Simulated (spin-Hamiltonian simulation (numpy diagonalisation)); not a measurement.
# Zeeman diagram of a carbon triplet

Levels of a spin Hamiltonian for a carbon centre with spin 1 with the field along y. Spin S = 1; g = 2.0039; no zero-field splitting.

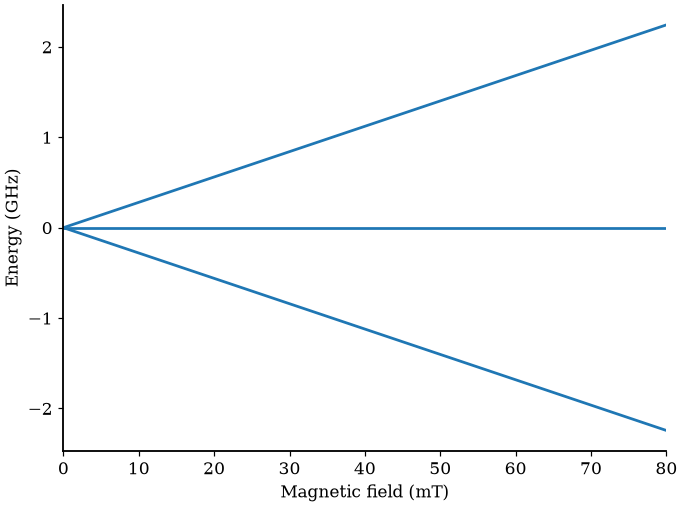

The diagram has 3 levels: 2S + 1 = 3 for the electron spin; the nucleus is left out. At zero field they coincide.

Unless a measurement is named, the values are calculated.
